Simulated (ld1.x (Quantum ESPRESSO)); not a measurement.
# A PAW potential for Br, from input to tests, part 2 of 2

Do these settings give a usable potential? It is generated, then checked for transferability, scattering, ghosts and hardness.

ld1.x (Quantum ESPRESSO) 7.5; LDA (PW92), scalar-relativistic. Earlier steps stand in the parts before.

## (3) Transferability test

File Br.test.in:

```
 &input
   title='Br', zed=35., rel=1, dft='PW', iswitch=2,
   config='[Ar] 3d10 4s2 4p5 4f-2'
 /
 &test
   file_pseudo='Br.UPF', nconf=10,
   configts(1)='3s2 3p6 3d10 4s2 4p5',
   configts(2)='3s2 3p6 3d10 4s2 4p4',
   configts(3)='3s2 3p6 3d10 4s2 4p3',
   configts(4)='3s2 3p6 3d10 4s2 4p2',
   configts(5)='3s2 3p6 3d10 4s1 4p6',
   configts(6)='3s2 3p5 3d10 4s2 4p5',
   configts(7)='3s1 3p6 3d10 4s2 4p5',
   configts(8)='3s2 3p6 3d10 4s2 4p1',
   configts(9)='3s2 3p6 3d10 4s2 4p5', lsdts(9)=1,
   configts(10)='3s2 3p6 3d10 4s2 4p4', lsdts(10)=1
 /
```

The run is started by

```console
$ ld1.x < Br.test.in > Br.test.out
```

Br.test.out, the pseudopotential blocks:

```text
     ---------------------- Testing the pseudopotential ----------------------

     Br
     scalar relativistic calculation

     atomic number is 35.00   valence charge is 25.00
     dft =SLA  PW   NOGX NOGC   lsd =0 sic =0 latt =0  beta=0.20 tr2=1.0E-14
     mesh =1213 r(mesh) =  98.95369 xmin = -7.00 dx = 0.01250

     n l     nl             e AE (Ry)        e PS (Ry)    De AE-PS (Ry)
     1 0     3S   1( 2.00)      -17.43339      -17.43278       -0.00061
     2 1     3P   1( 6.00)      -12.73048      -12.72988       -0.00060
     3 2     3D   1(10.00)       -4.92427       -4.92372       -0.00055
     2 0     4S   1( 2.00)       -1.49350       -1.49344       -0.00006
     3 1     4P   1( 5.00)       -0.58817       -0.58813       -0.00004

     eps = 7.2E-15  iter = 10

     Etot =   -5206.230783 Ry,   -2603.115391 Ha,  -70834.378358 eV
     Etotps =  -940.790054 Ry,    -470.395027 Ha,  -12800.100772 eV

     Ekin =     910.323703 Ry,     455.161852 Ha,   12385.584946 eV
     Encl =   -2359.198262 Ry,   -1179.599131 Ha,  -32098.527573 eV
     Ehrt =     685.571074 Ry,     342.785537 Ha,    9327.669648 eV
     Ecxc =    -177.486569 Ry,     -88.743285 Ha,   -2414.827794 eV
     (Ecc =     -59.455265 Ry,     -29.727633 Ha,    -808.930095 eV)

     ---------------------- End of pseudopotential test ----------------------

     ---------------------- Testing the pseudopotential ----------------------

     Br
     scalar relativistic calculation

     atomic number is 35.00   valence charge is 25.00
     dft =SLA  PW   NOGX NOGC   lsd =0 sic =0 latt =0  beta=0.20 tr2=1.0E-14
     mesh =1213 r(mesh) =  98.95369 xmin = -7.00 dx = 0.01250

     n l     nl             e AE (Ry)        e PS (Ry)    De AE-PS (Ry)
     1 0     3S   1( 2.00)      -18.25829      -18.25724       -0.00105
     2 1     3P   1( 6.00)      -13.55515      -13.55411       -0.00104
     3 2     3D   1(10.00)       -5.74761       -5.74663       -0.00098
     2 0     4S   1( 2.00)       -2.24845       -2.24830       -0.00015
     3 1     4P   1( 4.00)       -1.29595       -1.29582       -0.00013

     eps = 7.4E-15  iter = 14

     Etot =   -5205.297027 Ry,   -2602.648514 Ha,  -70821.673964 eV
     Etotps =  -939.856216 Ry,    -469.928108 Ha,  -12787.395255 eV
     dEtot_ae =       0.933756 Ry
     dEtot_ps =       0.933838 Ry,   Delta E=      -0.000083 Ry

     Ekin =     909.366834 Ry,     454.683417 Ha,   12372.566083 eV
     Encl =   -2338.265078 Ry,   -1169.132539 Ha,  -31813.717089 eV
     Ehrt =     665.858704 Ry,     332.929352 Ha,    9059.469195 eV
     Ecxc =    -176.816677 Ry,     -88.408338 Ha,   -2405.713443 eV
     (Ecc =     -59.455265 Ry,     -29.727633 Ha,    -808.930095 eV)

     ---------------------- End of pseudopotential test ----------------------

     ---------------------- Testing the pseudopotential ----------------------

     Br
     scalar relativistic calculation

     atomic number is 35.00   valence charge is 25.00
     dft =SLA  PW   NOGX NOGC   lsd =0 sic =0 latt =0  beta=0.20 tr2=1.0E-14
     mesh =1213 r(mesh) =  98.95369 xmin = -7.00 dx = 0.01250

     n l     nl             e AE (Ry)        e PS (Ry)    De AE-PS (Ry)
     1 0     3S   1( 2.00)      -19.20775      -19.20627       -0.00148
     2 1     3P   1( 6.00)      -14.50415      -14.50267       -0.00147
     3 2     3D   1(10.00)       -6.69413       -6.69273       -0.00140
     2 0     4S   1( 2.00)       -3.09203       -3.09179       -0.00023
     3 1     4P   1( 3.00)       -2.08953       -2.08932       -0.00021

     eps = 8.5E-15  iter = 14

     Etot =   -5203.610901 Ry,   -2601.805451 Ha,  -70798.733053 eV
     Etotps =  -938.169966 Ry,    -469.084983 Ha,  -12764.452652 eV
     dEtot_ae =       2.619882 Ry
     dEtot_ps =       2.620088 Ry,   Delta E=      -0.000207 Ry

     Ekin =     907.598120 Ry,     453.799060 Ha,   12348.501504 eV
     Encl =   -2313.844350 Ry,   -1156.922175 Ha,  -31481.456156 eV
     Ehrt =     644.116408 Ry,     322.058204 Ha,    8763.650185 eV
     Ecxc =    -176.040145 Ry,     -88.020072 Ha,   -2395.148186 eV
     (Ecc =     -59.455265 Ry,     -29.727633 Ha,    -808.930095 eV)

     ---------------------- End of pseudopotential test ----------------------

     ---------------------- Testing the pseudopotential ----------------------

     Br
     scalar relativistic calculation

     atomic number is 35.00   valence charge is 25.00
     dft =SLA  PW   NOGX NOGC   lsd =0 sic =0 latt =0  beta=0.20 tr2=1.0E-14
     mesh =1213 r(mesh) =  98.95369 xmin = -7.00 dx = 0.01250

     n l     nl             e AE (Ry)        e PS (Ry)    De AE-PS (Ry)
     1 0     3S   1( 2.00)      -20.26219      -20.26056       -0.00163
     2 1     3P   1( 6.00)      -15.55783      -15.55619       -0.00164
     3 2     3D   1(10.00)       -7.74412       -7.74254       -0.00159
     2 0     4S   1( 2.00)       -4.00557       -4.00533       -0.00024
     3 1     4P   1( 2.00)       -2.95190       -2.95169       -0.00020

     eps = 1.4E-15  iter = 15

     Etot =   -5201.095810 Ry,   -2600.547905 Ha,  -70764.513492 eV
     Etotps =  -935.654675 Ry,    -467.827337 Ha,  -12730.230376 eV
     dEtot_ae =       5.134973 Ry
     dEtot_ps =       5.135379 Ry,   Delta E=      -0.000406 Ry

     Ekin =     904.929172 Ry,     452.464586 Ha,   12312.188612 eV
     Encl =   -2286.353076 Ry,   -1143.176538 Ha,  -31107.418321 eV
     Ehrt =     620.954929 Ry,     310.477465 Ha,    8448.522209 eV
     Ecxc =    -175.185700 Ry,     -87.592850 Ha,   -2383.522877 eV
     (Ecc =     -59.455265 Ry,     -29.727633 Ha,    -808.930095 eV)

     ---------------------- End of pseudopotential test ----------------------

     ---------------------- Testing the pseudopotential ----------------------

     Br
     scalar relativistic calculation

     atomic number is 35.00   valence charge is 25.00
     dft =SLA  PW   NOGX NOGC   lsd =0 sic =0 latt =0  beta=0.20 tr2=1.0E-14
     mesh =1213 r(mesh) =  98.95369 xmin = -7.00 dx = 0.01250

     n l     nl             e AE (Ry)        e PS (Ry)    De AE-PS (Ry)
     1 0     3S   1( 2.00)      -17.54797      -17.54704       -0.00093
     2 1     3P   1( 6.00)      -12.84439      -12.84356       -0.00083
     3 2     3D   1(10.00)       -5.03623       -5.03539       -0.00083
     2 0     4S   1( 1.00)       -1.55205       -1.55182       -0.00023
     3 1     4P   1( 6.00)       -0.63158       -0.63150       -0.00008

     eps = 1.6E-15  iter = 10

     Etot =   -5205.317840 Ry,   -2602.658920 Ha,  -70821.957134 eV
     Etotps =  -939.877176 Ry,    -469.938588 Ha,  -12787.680428 eV
     dEtot_ae =       0.912943 Ry
     dEtot_ps =       0.912878 Ry,   Delta E=       0.000065 Ry

     Ekin =     909.391617 Ry,     454.695808 Ha,   12372.903265 eV
     Encl =   -2355.077543 Ry,   -1177.538772 Ha,  -32042.462331 eV
     Ehrt =     683.181517 Ry,     341.590759 Ha,    9295.158071 eV
     Ecxc =    -177.372767 Ry,     -88.686383 Ha,   -2413.279434 eV
     (Ecc =     -59.455265 Ry,     -29.727633 Ha,    -808.930095 eV)

     ---------------------- End of pseudopotential test ----------------------

     ---------------------- Testing the pseudopotential ----------------------

     Br
     scalar relativistic calculation

     atomic number is 35.00   valence charge is 25.00
     dft =SLA  PW   NOGX NOGC   lsd =0 sic =0 latt =0  beta=0.20 tr2=1.0E-14
     mesh =1213 r(mesh) =  98.95369 xmin = -7.00 dx = 0.01250

     n l     nl             e AE (Ry)        e PS (Ry)    De AE-PS (Ry)
     1 0     3S   1( 2.00)      -19.25670      -19.25173       -0.00497
     2 1     3P   1( 5.00)      -14.53957      -14.53424       -0.00532  !
     3 2     3D   1(10.00)       -6.69978       -6.69439       -0.00539  !
     2 0     4S   1( 2.00)       -2.44931       -2.44804       -0.00127
     3 1     4P   1( 5.00)       -1.43121       -1.43061       -0.00060

     eps = 6.5E-15  iter = 21

     Etot =   -5192.619297 Ry,   -2596.309648 Ha,  -70649.184659 eV
     Etotps =  -927.174874 Ry,    -463.587437 Ha,  -12614.856812 eV
     dEtot_ae =      13.611486 Ry
     dEtot_ps =      13.615180 Ry,   Delta E=      -0.003694 Ry

     Ekin =     893.971378 Ry,     446.985689 Ha,   12163.100229 eV
     Encl =   -2293.564139 Ry,   -1146.782069 Ha,  -31205.529828 eV
     Ehrt =     647.535836 Ry,     323.767918 Ha,    8810.173876 eV
     Ecxc =    -175.117950 Ry,     -87.558975 Ha,   -2382.601089 eV
     (Ecc =     -59.455265 Ry,     -29.727633 Ha,    -808.930095 eV)

     ---------------------- End of pseudopotential test ----------------------

     ---------------------- Testing the pseudopotential ----------------------

     Br
     scalar relativistic calculation

     atomic number is 35.00   valence charge is 25.00
     dft =SLA  PW   NOGX NOGC   lsd =0 sic =0 latt =0  beta=0.20 tr2=1.0E-14
     mesh =1213 r(mesh) =  98.95369 xmin = -7.00 dx = 0.01250

     n l     nl             e AE (Ry)        e PS (Ry)    De AE-PS (Ry)
     1 0     3S   1( 1.00)      -19.27181      -19.26788       -0.00393
     2 1     3P   1( 6.00)      -14.55287      -14.54858       -0.00429
     3 2     3D   1(10.00)       -6.71490       -6.71088       -0.00402
     2 0     4S   1( 2.00)       -2.45033       -2.44885       -0.00147
     3 1     4P   1( 5.00)       -1.43155       -1.43098       -0.00057

     eps = 2.9E-15  iter = 29

     Etot =   -5187.900607 Ry,   -2593.950304 Ha,  -70584.983618 eV
     Etotps =  -922.456504 Ry,    -461.228252 Ha,  -12550.660113 eV
     dEtot_ae =      18.330175 Ry
     dEtot_ps =      18.333550 Ry,   Delta E=      -0.003375 Ry

     Ekin =     888.747846 Ry,     444.373923 Ha,   12092.030451 eV
     Encl =   -2283.413039 Ry,   -1141.706519 Ha,  -31067.417079 eV
     Ehrt =     647.251784 Ry,     323.625892 Ha,    8806.309145 eV
     Ecxc =    -175.043095 Ry,     -87.521547 Ha,   -2381.582629 eV
     (Ecc =     -59.455265 Ry,     -29.727633 Ha,    -808.930095 eV)

     ---------------------- End of pseudopotential test ----------------------

     ---------------------- Testing the pseudopotential ----------------------

     Br
     scalar relativistic calculation

     atomic number is 35.00   valence charge is 25.00
     dft =SLA  PW   NOGX NOGC   lsd =0 sic =0 latt =0  beta=0.20 tr2=1.0E-14
     mesh =1213 r(mesh) =  98.95369 xmin = -7.00 dx = 0.01250

     n l     nl             e AE (Ry)        e PS (Ry)    De AE-PS (Ry)
     1 0     3S   1( 2.00)      -21.40931      -21.40823       -0.00107
     2 1     3P   1( 6.00)      -16.70385      -16.70273       -0.00112
     3 2     3D   1(10.00)       -8.88513       -8.88401       -0.00112
     2 0     4S   1( 2.00)       -4.97646       -4.97644       -0.00002
     3 1     4P   1( 1.00)       -3.87093       -3.87102        0.00010

     eps = 6.4E-15  iter = 17

     Etot =   -5197.689218 Ry,   -2598.844609 Ha,  -70718.164453 eV
     Etotps =  -932.247604 Ry,    -466.123802 Ha,  -12683.874813 eV
     dEtot_ae =       8.541565 Ry
     dEtot_ps =       8.542450 Ry,   Delta E=      -0.000886 Ry

     Ekin =     901.285939 Ry,     450.642969 Ha,   12262.619896 eV
     Encl =   -2256.035989 Ry,   -1128.017994 Ha,  -30694.933339 eV
     Ehrt =     596.778371 Ry,     298.389186 Ha,    8119.583383 eV
     Ecxc =    -174.275925 Ry,     -87.137962 Ha,   -2371.144753 eV
     (Ecc =     -59.455265 Ry,     -29.727633 Ha,    -808.930095 eV)

     ---------------------- End of pseudopotential test ----------------------

     ---------------------- Testing the pseudopotential ----------------------

     Br
     scalar relativistic calculation

     atomic number is 35.00   valence charge is 25.00
     dft =SLA  PW   NOGX NOGC   lsd =1 sic =0 latt =0  beta=0.20 tr2=1.0E-14
     mesh =1213 r(mesh) =  98.95369 xmin = -7.00 dx = 0.01250

     n l     nl             e AE (Ry)        e PS (Ry)    De AE-PS (Ry)
     1 0     3S   1( 1.00)      -17.43472      -17.43413       -0.00059
     2 1     3P   1( 3.00)      -12.73223      -12.73164       -0.00059
     3 2     3D   1( 5.00)       -4.92703       -4.92649       -0.00054
     2 0     4S   1( 1.00)       -1.51702       -1.51697       -0.00005
     3 1     4P   1( 3.00)       -0.61002       -0.60998       -0.00004
     1 0     3S   2( 1.00)      -17.42841      -17.42782       -0.00059
     2 1     3P   2( 3.00)      -12.72507      -12.72450       -0.00058
     3 2     3D   2( 5.00)       -4.91781       -4.91728       -0.00053
     2 0     4S   2( 1.00)       -1.46582       -1.46575       -0.00006
     3 1     4P   2( 2.00)       -0.56269       -0.56265       -0.00004

     eps = 2.1E-15  iter =  9

     Etot =   -5206.242598 Ry,   -2603.121299 Ha,  -70834.539110 eV
     Etotps =  -940.801868 Ry,    -470.400934 Ha,  -12800.261512 eV
     dEtot_ae =      -0.011815 Ry
     dEtot_ps =      -0.011814 Ry,   Delta E=      -0.000001 Ry

     Ekin =     910.338946 Ry,     455.169473 Ha,   12385.792340 eV
     Encl =   -2359.250638 Ry,   -1179.625319 Ha,  -32099.240180 eV
     Ehrt =     685.610790 Ry,     342.805395 Ha,    9328.210015 eV
     Ecxc =    -177.500967 Ry,     -88.750484 Ha,   -2415.023687 eV
     (Ecc =     -59.455265 Ry,     -29.727633 Ha,    -808.930095 eV)

     ---------------------- End of pseudopotential test ----------------------

     ---------------------- Testing the pseudopotential ----------------------

     Br
     scalar relativistic calculation

     atomic number is 35.00   valence charge is 25.00
     dft =SLA  PW   NOGX NOGC   lsd =1 sic =0 latt =0  beta=0.20 tr2=1.0E-14
     mesh =1213 r(mesh) =  98.95369 xmin = -7.00 dx = 0.01250

     n l     nl             e AE (Ry)        e PS (Ry)    De AE-PS (Ry)
     1 0     3S   1( 1.00)      -18.25824      -18.25730       -0.00094
     2 1     3P   1( 3.00)      -13.55606      -13.55511       -0.00095
     3 2     3D   1( 5.00)       -5.75076       -5.74988       -0.00088
     2 0     4S   1( 1.00)       -2.29768       -2.29757       -0.00012
     3 1     4P   1( 3.00)       -1.34317       -1.34304       -0.00012
     1 0     3S   2( 1.00)      -18.24403      -18.24307       -0.00096
     2 1     3P   2( 3.00)      -13.53992      -13.53897       -0.00095
     3 2     3D   2( 5.00)       -5.72995       -5.72906       -0.00089
     2 0     4S   2( 1.00)       -2.18086       -2.18073       -0.00012
     3 1     4P   2( 1.00)       -1.23159       -1.23149       -0.00010

     eps = 2.6E-15  iter = 12

     Etot =   -5205.352399 Ry,   -2602.676200 Ha,  -70822.427344 eV
     Etotps =  -939.911582 Ry,    -469.955791 Ha,  -12788.148541 eV
     dEtot_ae =       0.878383 Ry
     dEtot_ps =       0.878473 Ry,   Delta E=      -0.000089 Ry

     Ekin =     909.437884 Ry,     454.718942 Ha,   12373.532766 eV
     Encl =   -2338.476024 Ry,   -1169.238012 Ha,  -31816.587155 eV
     Ehrt =     666.008606 Ry,     333.004303 Ha,    9061.508704 eV
     Ecxc =    -176.882047 Ry,     -88.441024 Ha,   -2406.602855 eV
     (Ecc =     -59.455265 Ry,     -29.727633 Ha,    -808.930095 eV)

     ---------------------- End of pseudopotential test ----------------------
```

Energies count from the reference configuration 3s2 3p6 3d10 4s2 4p5; the error is all-electron less pseudo. Spin-polarised rows fill open shells by Hund's rule and count from the unpolarised reference.

```tsv
valence configuration	charge	ΔE all-electron (eV)	error AE − PS (meV)
3s2 3p6 3d10 4s2 4p4	+1	12.704	-1.1
3s2 3p6 3d10 4s2 4p3	+2	35.645	-2.8
3s2 3p6 3d10 4s2 4p2	+3	69.865	-5.5
3s2 3p6 3d10 4s1 4p6	0	12.421	+0.9
3s2 3p5 3d10 4s2 4p5	+1	185.194	-50
3s1 3p6 3d10 4s2 4p5	+1	249.395	-46
3s2 3p6 3d10 4s2 4p1	+4	116.214	-12
3s2 3p6 3d10 4s2 4p5 (spin-polarised)	0	-0.161	0.0
3s2 3p6 3d10 4s2 4p4 (spin-polarised)	+1	11.951	-1.2
```

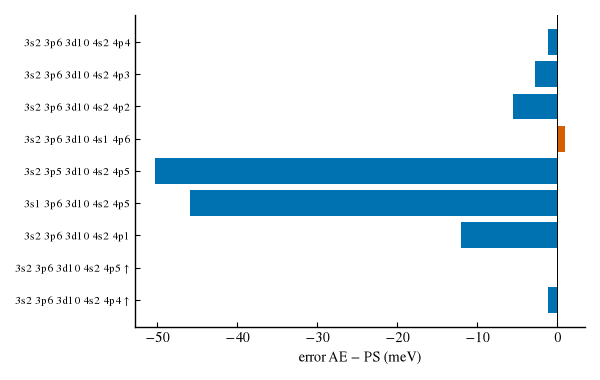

Error of the potential in each test configuration; ↑ marks spin-polarised tests.

## (4) Does it scatter like the atom?

Taken from the files of the generation run. The phase is arctan(r·u′/u) with u = r·R, unwrapped, with energies in Ry. A pole is an energy at which the radial function vanishes at the test radius. The pseudo phase is shifted by a multiple of π to meet the all-electron one at the reference energy. Levels narrower than the energy grid can be missing from the poles. Left out: s, where the overlap operator is not positive , so their phases aren't trusted. The last column is the largest difference on the grid between −1 and +1 Ry.

| channel | radius (bohr) | reference (Ry) | poles AE | poles PS | window around the reference with phases within 0.05 rad (Ry) | largest difference near zero (rad) |
| --- | --- | --- | --- | --- | --- | --- |
| p | 1.30 | -0.59 | -12.44 | -12.44 | the whole range | 0.002 |
| d | 1.30 | -4.92 | -4.39 | -4.39 | the whole range | 0.001 |
| f | 1.30 | 0.40 | none | none | the whole range | 0.000 |

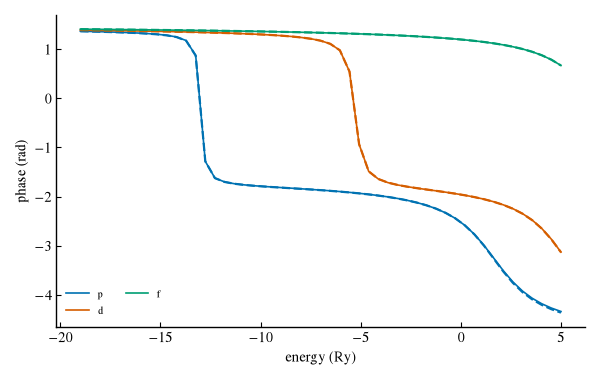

All-electron (solid) and pseudo (dashed) phases against energy.

## (5) Plane-wave convergence, by spherical Bessel functions

A separate test, outside the generator: the pseudo-atom's Hamiltonian at the reference potential is diagonalised in spherical Bessel functions j_l(qr) that vanish at 20 bohr, with q² up to the cutoff.

No cutoffs are read. The overlap operator is not positive in s (lowest eigenvalue -0.011), so the test is not defined there. The ghost test is not conclusive.

## (6) Summary of results

This closing draws on all 2 parts.

```
                                                quantity                              value
                                                 cutoffs                     not determined
                                            bound ghosts                     not determined
         largest test error (AE − PS), unpolarised tests  -50 meV, for 3s2 3p5 3d10 4s2 4p5
largest phase difference near zero energy, channels read                          0.002 rad
         lowest eigenvalue of the overlap (Bessel basis)                         -0.011 (s)
               density cutoff estimated by the generator                             689 Ry
```

In words: The overlap operator is not positive definite in s, so a plane-wave run would break down once the basis is large enough. By total energies transferability is fair: the largest error is 50 meV on 185.2 eV, for 3s2 3p5 3d10 4s2 4p5. That test lies far up in energy; among those under 40 eV, nearer to bonding, the largest error is 2.8 meV. No cutoffs are read. Ghosts could not be judged. Near zero energy the phases of the channels with partial waves that could be evaluated agree within 0.002 rad. All of this concerns the isolated atom, not yet a solid.

Cost: the run behind this took 2.7 s on one thread of Arm Neoverse V1. The machine was shared with other jobs.
